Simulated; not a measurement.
# C2H4AlN: molecular dynamics

Aim: follow the molecule's vibrations and see whether its bonds hold. The start is relaxed first. Runs: 150 steps of 0.5 fs under a Nosé-Hoover thermostat at 300 K; 150 steps of 0.5 fs under a Nosé-Hoover thermostat at 400 K. SMILES of the start: N=C=[CH][AlH2].

Program: an electronic-structure code. Level of theory: RKS r2SCAN-D4/6-31G*. These are calculated values, not measurements.

## 1. The starting structure

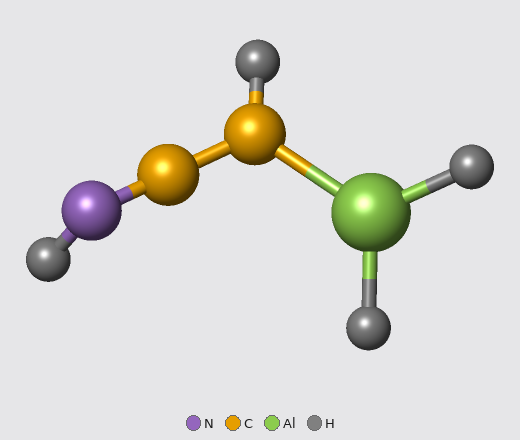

Start, viewed from a chosen angle; nitrogen purple, carbon amber, aluminium green, hydrogen grey.

As a file:

```xyz
8

N    -0.0860    2.2092   -0.1770
C     0.4032    1.1145   -0.0123
C     0.7810   -0.0803    0.3492
Al   -0.5387   -1.5107    0.1303
H    -0.1258    2.7122   -1.0465
H     1.7948   -0.2209    0.7091
H    -1.6367   -1.4435   -0.9643
H    -0.5917   -2.7807    1.0116
```

## 2. Preparing the start

input.yaml reads:

```yaml
crystal:
  periodic: [false, false, false]
  atoms:
    - { symbol: "N", position_ang: [-0.08602, 2.20925, -0.17699] }
    - { symbol: C, position_ang: [0.40315, 1.11453, -0.01235] }
    - { symbol: C, position_ang: [0.78099, -0.08031, 0.34915] }
    - { symbol: Al, position_ang: [-0.53867, -1.51072, 0.13033] }
    - { symbol: H, position_ang: [-0.12581, 2.71223, -1.04647] }
    - { symbol: H, position_ang: [1.79477, -0.22088, 0.70906] }
    - { symbol: H, position_ang: [-1.63669, -1.44346, -0.96434] }
    - { symbol: H, position_ang: [-0.59172, -2.78065, 1.01162] }
basis:
  gaussian: { orbitals: "6-31G*" }
hamiltonian:
  xc: r2scan
  dispersion: d4
relax:
  f_tol: 0.02
  max_steps: 40
scf:
  lower_state_search: "off"
```

Command:

```bash
> dft run input.yaml --threads 1 --pin off --max-ram 2048MiB --backend cpu --events-out ev --progress --plain --runs-dir out
```

The program printed, cut to the lines that bear on the results:

```text
Warning: RAYON_NUM_THREADS=1 ignored (pool sized by the plan → 1); use --threads N
[...]
Functional definition: r2SCAN
[...]
886 factors; their error is unknown
[...]
mean field -10220.95277373 eV, -375.6130864240 hartree, gradient 7.7e-6 eV, S^2 0.000000; 0 other end points of the search recorded, 0 dependent functions left out
[...]
reference -10220.95278652 eV, -375.6130868939 hartree; 18, 18 occupied and 54, 54 virtual orbitals, 886 factors
relax step   1: F+E_penalty+E_count = -10220.98600000 eV  Δ(F+E_penalty+E_count) = +0.000e0 eV  max|allowed force component| = 1.403e0 eV/Å  Δτ_max = 0.0000 Å  (16 SCF iters, accepted)
[...]
relax step   4: F+E_penalty+E_count = -10221.10482049 eV  Δ(F+E_penalty+E_count) = -5.473e-2 eV  max|allowed force component| = 7.675e-1 eV/Å  Δτ_max = 0.0973 Å  (19 SCF iters, accepted)
[...]
relax step   7: F+E_penalty+E_count = -10221.14048328 eV  Δ(F+E_penalty+E_count) = +1.714e-2 eV  max|allowed force component| = 5.438e-1 eV/Å  Δτ_max = 0.1083 Å  (19 SCF iters, rejected (line search))
[...]
relax step  10: F+E_penalty+E_count = -10221.16605797 eV  Δ(F+E_penalty+E_count) = -2.405e-4 eV  max|allowed force component| = 7.378e-2 eV/Å  Δτ_max = 0.0144 Å  (21 SCF iters, accepted)
[...]
relax step  12: F+E_penalty+E_count = -10221.16606775 eV  Δ(F+E_penalty+E_count) = +7.438e-5 eV  max|allowed force component| = 4.811e-2 eV/Å  Δτ_max = 0.0052 Å  (22 SCF iters, rejected (line search))
[...]
relax step  13: F+E_penalty+E_count = -10221.16618698 eV  Δ(F+E_penalty+E_count) = -4.484e-5 eV  max|allowed force component| = 5.384e-3 eV/Å  Δτ_max = 0.0025 Å  (14 SCF iters, accepted)
Total energy: -10221.16619974 eV, -375.6209296851 hartree
Atom 0 at    -0.091279     2.244879    -0.305283 Å, force     0.003944    -0.002127    -0.005267 eV/Å
Atom 1 at     0.327617     1.135651     0.006180 Å, force    -0.002476     0.005384    -0.000978 eV/Å
Atom 2 at     0.649606    -0.067830     0.446543 Å, force     0.000867    -0.004614     0.002131 eV/Å
Atom 3 at    -0.554811    -1.529861     0.125476 Å, force    -0.000475     0.001786    -0.000670 eV/Å
Atom 4 at     0.129430     2.608240    -1.231666 Å, force    -0.001959    -0.000835     0.005247 eV/Å
Atom 5 at     1.597871    -0.173761     0.974719 Å, force     0.000563     0.002628    -0.000578 eV/Å
Atom 6 at    -1.889834    -1.244554    -0.690846 Å, force     0.000230    -0.000491     0.000123 eV/Å
Atom 7 at    -0.168602    -2.972773     0.674887 Å, force    -0.000695    -0.001730    -0.000009 eV/Å
Dipole moment:     0.258319     0.075520    -0.227563 e Å
Checks for a lower state left out: stability, starts, cluster_reference, orbital_swaps, neighbouring_geometries, increment
```

Run time: 34 s. Hardware: 1 thread of Arm Neoverse V1, shared host; peak memory 0.12 GiB.

Step by step:

```
step  energy from step 1 (eV)  largest force component (eV/Å)
   1                   0.0000                          1.4029
   2                  -0.0641                          1.3662
  3x                  -0.0282                          2.0140
   4                  -0.1188                          0.7675
   5                  -0.1463                          0.5367
   6                  -0.1716                          0.1861
  7x                  -0.1545                          0.5438
   8                  -0.1763                          0.1068
   9                  -0.1798                          0.0474
  10                  -0.1801                          0.0738
  11                  -0.1801                          0.0245
 12x                  -0.1801                          0.0481
  13                  -0.1802                          0.0054
```

Step 1 is the start. 3 steps were tried and not accepted (marked x).

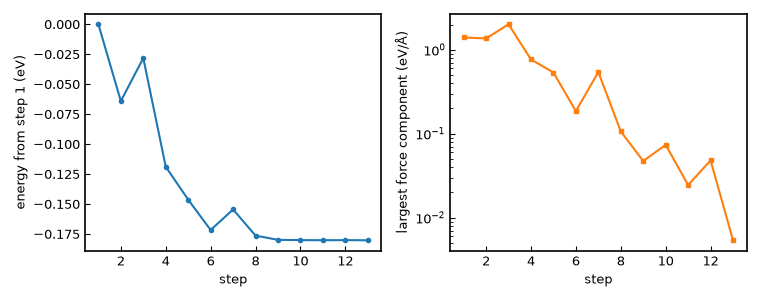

Energy and largest force along the relaxation.

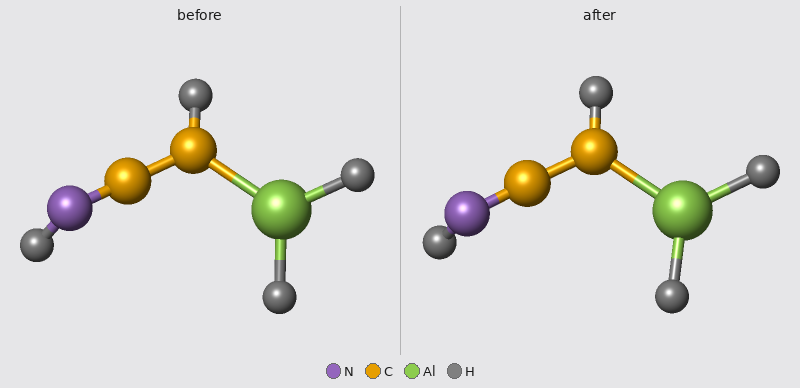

Before and after, at one scale.

After: Bond lengths: N1–C2 1.226 Å, C2–C3 1.321 Å, C3–Al4 1.921 Å, N1–H5 1.019 Å, C3–H6 1.091 Å, Al4–H7 1.591 Å, Al4–H8 1.592 Å. Angles: N1–C2–C3 172.8°, C2–N1–H5 118.7°, C2–C3–Al4 119.0°, C2–C3–H6 117.5°, Al4–C3–H6 123.5°, C3–Al4–H7 118.4°, C3–Al4–H8 118.7°, H7–Al4–H8 122.9°.

## 3. Run 1

150 steps of 0.5 fs under a Nosé-Hoover thermostat at 300 K, from the relaxed start.

input.yaml reads:

```yaml
crystal:
  periodic: [false, false, false]
  atoms:
    - { symbol: "N", position_ang: [-0.091279, 2.244879, -0.305283] }
    - { symbol: C, position_ang: [0.327617, 1.135651, 0.00618] }
    - { symbol: C, position_ang: [0.649606, -0.06783, 0.446543] }
    - { symbol: Al, position_ang: [-0.554811, -1.529861, 0.125476] }
    - { symbol: H, position_ang: [0.12943, 2.60824, -1.231666] }
    - { symbol: H, position_ang: [1.597871, -0.173761, 0.974719] }
    - { symbol: H, position_ang: [-1.889834, -1.244554, -0.690846] }
    - { symbol: H, position_ang: [-0.168602, -2.972773, 0.674887] }
basis:
  gaussian: { orbitals: "6-31G*" }
hamiltonian:
  xc: r2scan
  dispersion: d4
md:
  timestep: 0.5
  n_steps: 150
  ensemble: nvt_nose_hoover
  temperature: 300.0
  initial_velocities: maxwell_boltzmann
  seed: 331936
  nose_hoover: { tau: 50.0, chain_length: 5 }
scf:
  lower_state_search: "off"
```

Command:

```bash
> dft run input.yaml --threads 1 --pin off --max-ram 2048MiB --backend cpu --events-out ev --progress --plain --runs-dir out
```

The program printed, cut to the lines that bear on the results:

```text
Warning: RAYON_NUM_THREADS=1 ignored (pool sized by the plan → 1); use --threads N
[...]
[... 1 set-up line as earlier in the session ...]
[...]
886 factors; their error is unknown
[...]
mean field -10221.13297903 eV, -375.6197088465 hartree, gradient 2.0e-6 eV, S^2 0.000000; 0 other end points of the search recorded, 0 dependent functions left out
[...]
reference -10221.13299177 eV, -375.6197093148 hartree; 18, 18 occupied and 54, 54 virtual orbitals, 886 factors
md step     0: t =     0.00 fs  T =   300.0 K  F+E_penalty+E_count = -10221.16618351 eV  E_kin = 0.232668 eV  conserved = -10220.93351551 eV  (18 SCF iters)
[...]
md step    18: t =     9.00 fs  T =   124.6 K  F+E_penalty+E_count = -10221.02892644 eV  E_kin = 0.096639 eV  conserved = -10220.93324800 eV  (22 SCF iters)
[...]
md step    36: t =    18.00 fs  T =   143.3 K  F+E_penalty+E_count = -10221.03918389 eV  E_kin = 0.111166 eV  conserved = -10220.93329951 eV  (22 SCF iters)
[...]
md step    54: t =    27.00 fs  T =   199.7 K  F+E_penalty+E_count = -10221.07311646 eV  E_kin = 0.154846 eV  conserved = -10220.93320686 eV  (22 SCF iters)
[...]
md step    72: t =    36.00 fs  T =   209.2 K  F+E_penalty+E_count = -10221.05983984 eV  E_kin = 0.162270 eV  conserved = -10220.93314933 eV  (22 SCF iters)
md step    73: t =    36.50 fs  T =   194.3 K  F+E_penalty+E_count = -10221.04709349 eV  E_kin = 0.150706 eV  conserved = -10220.93310025 eV  (22 SCF iters)
md step    74: t =    37.00 fs  T =   179.4 K  F+E_penalty+E_count = -10221.03440991 eV  E_kin = 0.139133 eV  conserved = -10220.93305099 eV  (22 SCF iters)
```

## 4. More of the same log: dynamics from the start

Output, continued, cut to the lines that bear on the results:

```text
md step    75: t =    37.50 fs  T =   165.4 K  F+E_penalty+E_count = -10221.02254517 eV  E_kin = 0.128309 eV  conserved = -10220.93300193 eV  (22 SCF iters)
[...]
md step    94: t =    47.00 fs  T =   146.1 K  F+E_penalty+E_count = -10220.98855074 eV  E_kin = 0.113316 eV  conserved = -10220.93294720 eV  (23 SCF iters)
[...]
md step   113: t =    56.50 fs  T =   122.9 K  F+E_penalty+E_count = -10220.94660427 eV  E_kin = 0.095343 eV  conserved = -10220.93280569 eV  (23 SCF iters)
[...]
md step   132: t =    66.00 fs  T =   271.5 K  F+E_penalty+E_count = -10221.03176217 eV  E_kin = 0.210581 eV  conserved = -10220.93302467 eV  (22 SCF iters)
[...]
md step   149: t =    74.50 fs  T =   183.3 K  F+E_penalty+E_count = -10220.94357880 eV  E_kin = 0.142183 eV  conserved = -10220.93282561 eV  (22 SCF iters)
[...]
Total energy: -10220.96119322 eV, -375.6133958343 hartree
Atom 0 at    -0.040099     2.279651    -0.315104 Å, force    -0.162790    -0.540764     0.152898 eV/Å
Atom 1 at     0.253554     1.131631     0.011930 Å, force     1.279626    -0.451302     0.155511 eV/Å
Atom 2 at     0.602693    -0.106062     0.414946 Å, force    -0.091626     2.177036    -0.020554 eV/Å
Atom 3 at    -0.539612    -1.525287     0.136316 Å, force     0.204820    -1.767146     0.157720 eV/Å
Atom 4 at     0.277578     2.681480    -1.202686 Å, force    -0.090453    -0.267008     0.228741 eV/Å
Atom 5 at     1.485879    -0.278407     1.040302 Å, force    -0.031133     0.429465    -0.216414 eV/Å
Atom 6 at    -1.900949    -1.338656    -0.561248 Å, force    -0.674395     0.033515    -0.310459 eV/Å
Atom 7 at     0.129858    -2.949436     0.605028 Å, force    -0.434049     0.386206    -0.147442 eV/Å
Dipole moment:     0.211654     0.189259    -0.205753 e Å
Checks for a lower state left out: stability, starts, cluster_reference, orbital_swaps, neighbouring_geometries, increment
```

Wall time 6 min (1 thread of Arm Neoverse V1, shared host); peak memory 0.1 GiB.

## 5. Frames and traces

The trajectory, every 11 steps (energies from step 0):

```
time (fs)  T (K)  potential energy change (meV/atom)  conserved energy change (meV/atom)
      0.0    300                                 0.0                                0.00
      5.5    142                                15.4                                0.06
     11.0     92                                20.4                                0.06
     16.5    150                                15.1                                0.02
     22.0     98                                20.6                                0.07
     27.5    200                                11.7                                0.04
     33.0    250                                 8.4                                0.03
     38.5    144                                20.2                                0.07
     44.0    162                                19.8                                0.05
     49.5    190                                18.7                                0.05
     55.0    124                                27.0                                0.09
     60.5    246                                16.8                                0.04
     66.0    272                                16.8                                0.06
     71.5    162                                29.3                                0.09
     75.0    207                                25.6                                0.07
```

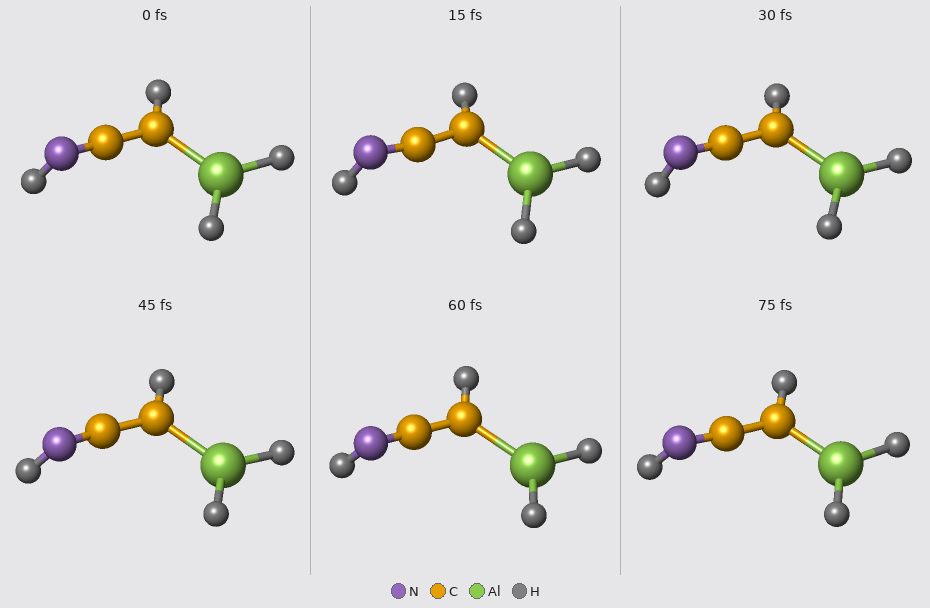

The system at six times, viewed from a chosen angle. Sticks join atoms within a bonding distance in each frame.

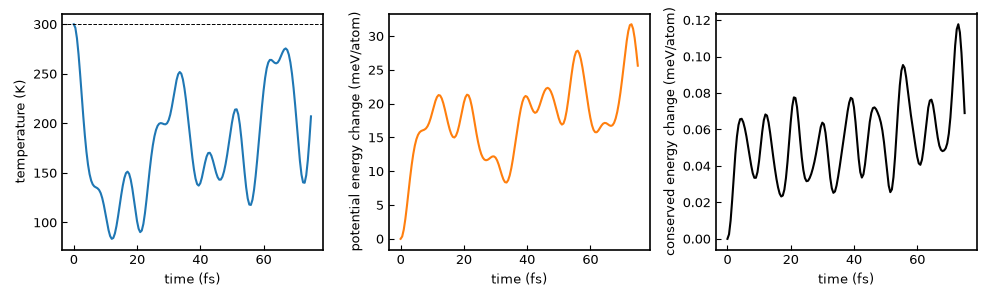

Time series of the run, each on its own scale. The dashed line is the set temperature.

## 6. Snapshots as a file

Positions (Å) and forces (eV/Å):

```xyz
8
time_fs=9.5 T=118 dE=0.1429
N    -0.045    2.245   -0.306   -0.826    0.772    0.043
C     0.237    1.107    0.007    1.823   -0.285    0.236
C     0.663   -0.060    0.453   -1.147   -0.570   -0.257
Al   -0.549   -1.516    0.131   -0.173   -0.160   -0.301
H     0.139    2.622   -1.230   -0.022   -0.131   -0.133
H     1.641   -0.235    0.889    0.094    0.395    0.067
H    -1.893   -1.321   -0.750    0.255    0.084    0.259
H    -0.104   -2.962    0.606   -0.004   -0.106    0.086
8
time_fs=19.0 T=124 dE=0.1433
N    -0.037    2.265   -0.302   -0.105   -1.176    0.213
C     0.248    1.099    0.009    0.262    1.452   -0.408
C     0.623   -0.089    0.452    0.113    1.010   -0.031
Al   -0.543   -1.513    0.131    0.245   -1.411    0.207
H     0.131    2.518   -1.277   -0.021    0.074    0.041
H     1.645   -0.048    0.820    0.146   -0.424    0.225
H    -1.842   -1.305   -0.698   -0.463    0.188   -0.187
H    -0.056   -2.991    0.584   -0.178    0.288   -0.059
8
time_fs=28.0 T=200 dE=0.0948
N    -0.046    2.256   -0.298   -0.495    1.381   -0.864
C     0.295    1.137    0.003    0.153   -1.025    0.463
C     0.593   -0.060    0.451    0.753   -0.079    0.270
Al   -0.539   -1.540    0.131   -0.944    0.317   -0.473
H     0.097    2.483   -1.286   -0.034    0.329    0.109
H     1.608   -0.110    0.854   -0.012   -0.257    0.079
H    -1.938   -1.185   -0.654    0.489   -0.236    0.304
H    -0.090   -2.967    0.568    0.091   -0.431    0.112
8
time_fs=37.5 T=165 dE=0.1436
N    -0.074    2.284   -0.323    0.273   -0.759    0.367
C     0.348    1.168    0.005   -0.272    0.430   -0.229
C     0.611   -0.043    0.470   -0.224   -0.600   -0.225
Al   -0.553   -1.570    0.123    0.686    0.035    0.542
H     0.059    2.661   -1.262    0.128   -0.223    0.127
H     1.544   -0.336    0.947    0.246    0.563    0.018
H    -1.901   -1.188   -0.507   -0.755   -0.019   -0.412
H    -0.114   -3.080    0.583   -0.083    0.572   -0.187
8
time_fs=47.0 T=146 dE=0.1776
N    -0.093    2.286   -0.331    0.546   -0.549    0.459
C     0.387    1.199    0.004   -0.747   -1.150    0.129
C     0.626   -0.053    0.476   -0.093    1.192   -0.637
Al   -0.563   -1.587    0.122   -0.666    1.514   -0.282
H     0.122    2.746   -1.215    0.091   -0.256    0.039
H     1.571   -0.176    1.024   -0.218   -0.009   -0.114
H    -2.079   -1.298   -0.495    0.795   -0.121    0.217
H    -0.129   -3.010    0.528    0.292   -0.622    0.189
8
time_fs=56.0 T=118 dE=0.2228
N    -0.085    2.257   -0.312    0.083    1.367   -0.629
C     0.376    1.177    0.004   -0.928    0.138   -0.275
C     0.631   -0.015    0.446    0.374   -1.777    0.635
Al   -0.576   -1.575    0.122    1.857   -0.094    0.743
H     0.264    2.668   -1.184   -0.193    0.000    0.130
H     1.537   -0.006    1.070   -0.171   -0.571   -0.069
H    -1.982   -1.451   -0.456   -0.851    0.285   -0.430
H    -0.020   -3.075    0.523   -0.172    0.653   -0.105
8
time_fs=65.5 T=268 dE=0.1358
N    -0.068    2.284   -0.311    0.405   -0.797   -0.212
C     0.306    1.143   -0.003    0.244    0.703    0.300
C     0.640   -0.059    0.432   -0.633   -0.109    0.031
Al   -0.558   -1.552    0.133   -0.636    0.553   -0.602
H     0.333    2.642   -1.188   -0.244    0.005    0.196
H     1.480   -0.200    1.124   -0.070    0.236   -0.309
H    -2.066   -1.448   -0.555    0.776    0.089    0.344
H     0.065   -2.914    0.510    0.158   -0.679    0.253
8
time_fs=75.0 T=207 dE=0.2050
N    -0.040    2.280   -0.315   -0.163   -0.541    0.153
C     0.254    1.132    0.012    1.280   -0.451    0.155
C     0.603   -0.106    0.415   -0.092    2.177   -0.021
Al   -0.540   -1.525    0.136    0.205   -1.767    0.158
H     0.278    2.682   -1.203   -0.090   -0.267    0.229
H     1.486   -0.278    1.040   -0.031    0.429   -0.216
H    -1.901   -1.339   -0.561   -0.674    0.034   -0.310
H     0.130   -2.949    0.605   -0.434    0.386   -0.147
```

Reading of run 1. Against a set 300 K the second half averages 190 K with a spread of 49 K; 21 meV/atom has gone into potential energy, and a thermostat that acts over some 50 fs has not made it up in 75 fs. The conserved energy strays from its start by at most 0.12 meV/atom, 0.7 % of the mean kinetic energy, so a step of 0.5 fs is short enough over this time. The bonds all hold.

## 7. Run 2

150 steps of 0.5 fs under a Nosé-Hoover thermostat at 400 K, starting from the last frame of an earlier run, with new velocities.

input.yaml reads:

```yaml
crystal:
  periodic: [false, false, false]
  atoms:
    - { symbol: "N", position_ang: [-0.040099, 2.279651, -0.315104] }
    - { symbol: C, position_ang: [0.253554, 1.131631, 0.01193] }
    - { symbol: C, position_ang: [0.602693, -0.106062, 0.414946] }
    - { symbol: Al, position_ang: [-0.539612, -1.525287, 0.136316] }
    - { symbol: H, position_ang: [0.277578, 2.68148, -1.202686] }
    - { symbol: H, position_ang: [1.485879, -0.278407, 1.040302] }
    - { symbol: H, position_ang: [-1.900949, -1.338656, -0.561248] }
    - { symbol: H, position_ang: [0.129858, -2.949436, 0.605028] }
basis:
  gaussian: { orbitals: "6-31G*" }
hamiltonian:
  xc: r2scan
  dispersion: d4
md:
  timestep: 0.5
  n_steps: 150
  ensemble: nvt_nose_hoover
  temperature: 400.0
  initial_velocities: maxwell_boltzmann
  seed: 990940
  nose_hoover: { tau: 100.0, chain_length: 5 }
scf:
  lower_state_search: "off"
```

Command:

```bash
> dft run input.yaml --threads 1 --pin off --max-ram 2048MiB --backend cpu --events-out ev --progress --plain --runs-dir out
```

The program printed, cut to the lines that bear on the results:

```text
Warning: RAYON_NUM_THREADS=1 ignored (pool sized by the plan → 1); use --threads N
[...]
[... 1 set-up line as earlier in the session ...]
[...]
886 factors; their error is unknown
[...]
mean field -10220.92799524 eV, -375.6121758313 hartree, gradient 2.8e-6 eV, S^2 0.000000; 0 other end points of the search recorded, 0 dependent functions left out
[...]
reference -10220.92800801 eV, -375.6121763006 hartree; 18, 18 occupied and 54, 54 virtual orbitals, 886 factors
md step     0: t =     0.00 fs  T =   400.0 K  F+E_penalty+E_count = -10220.96117956 eV  E_kin = 0.310224 eV  conserved = -10220.65095556 eV  (18 SCF iters)
[...]
md step    18: t =     9.00 fs  T =   283.4 K  F+E_penalty+E_count = -10220.87005204 eV  E_kin = 0.219799 eV  conserved = -10220.65038963 eV  (22 SCF iters)
[...]
md step    36: t =    18.00 fs  T =   431.4 K  F+E_penalty+E_count = -10220.98356499 eV  E_kin = 0.334570 eV  conserved = -10220.65026838 eV  (22 SCF iters)
[...]
md step    54: t =    27.00 fs  T =   267.5 K  F+E_penalty+E_count = -10220.85518535 eV  E_kin = 0.207438 eV  conserved = -10220.65042392 eV  (22 SCF iters)
[...]
md step    72: t =    36.00 fs  T =   386.6 K  F+E_penalty+E_count = -10220.94619791 eV  E_kin = 0.299813 eV  conserved = -10220.65095322 eV  (22 SCF iters)
md step    73: t =    36.50 fs  T =   390.2 K  F+E_penalty+E_count = -10220.94894942 eV  E_kin = 0.302650 eV  conserved = -10220.65103474 eV  (22 SCF iters)
md step    74: t =    37.00 fs  T =   382.1 K  F+E_penalty+E_count = -10220.94238599 eV  E_kin = 0.296366 eV  conserved = -10220.65092247 eV  (21 SCF iters)
```

## 8. The output, continued: dynamics from the last frame of an earlier run

The log, continued, cut to the lines that bear on the results:

```text
md step    75: t =    37.50 fs  T =   364.2 K  F+E_penalty+E_count = -10220.92804857 eV  E_kin = 0.282430 eV  conserved = -10220.65068291 eV  (21 SCF iters)
[...]
md step    94: t =    47.00 fs  T =   314.1 K  F+E_penalty+E_count = -10220.88659246 eV  E_kin = 0.243612 eV  conserved = -10220.65087750 eV  (22 SCF iters)
[...]
md step   113: t =    56.50 fs  T =   342.9 K  F+E_penalty+E_count = -10220.90330290 eV  E_kin = 0.265961 eV  conserved = -10220.65031679 eV  (22 SCF iters)
[...]
md step   132: t =    66.00 fs  T =   276.4 K  F+E_penalty+E_count = -10220.84640249 eV  E_kin = 0.214398 eV  conserved = -10220.65006462 eV  (22 SCF iters)
[...]
md step   149: t =    74.50 fs  T =   439.8 K  F+E_penalty+E_count = -10220.96782002 eV  E_kin = 0.341053 eV  conserved = -10220.65107925 eV  (22 SCF iters)
[...]
Total energy: -10220.95985939 eV, -375.6133468172 hartree
Atom 0 at    -0.101007     2.213975    -0.254079 Å, force    -0.567513     2.273058    -0.621495 eV/Å
Atom 1 at     0.319590     1.113142    -0.030413 Å, force     0.337916    -1.585731     0.439160 eV/Å
Atom 2 at     0.655228    -0.088913     0.390575 Å, force    -0.039199     0.619843    -0.596236 eV/Å
Atom 3 at    -0.548988    -1.502195     0.129746 Å, force    -0.792744    -0.988314     0.004467 eV/Å
Atom 4 at     0.212434     2.693817    -1.095997 Å, force    -0.196590     0.055745    -0.088968 eV/Å
Atom 5 at     1.600091    -0.036354     0.885974 Å, force     0.704233    -0.551221     0.681656 eV/Å
Atom 6 at    -1.845966    -1.479359    -0.892886 Å, force     0.639164     0.156142     0.410737 eV/Å
Atom 7 at    -0.289701    -2.752647     1.107120 Å, force    -0.085267     0.020478    -0.229322 eV/Å
Dipole moment:     0.306660     0.232733    -0.280005 e Å
Checks for a lower state left out: stability, starts, cluster_reference, orbital_swaps, neighbouring_geometries, increment
```

Wall time 6 min (1 thread of Arm Neoverse V1, shared host); peak memory 0.1 GiB.

(Part 1 of 2 ends here.)
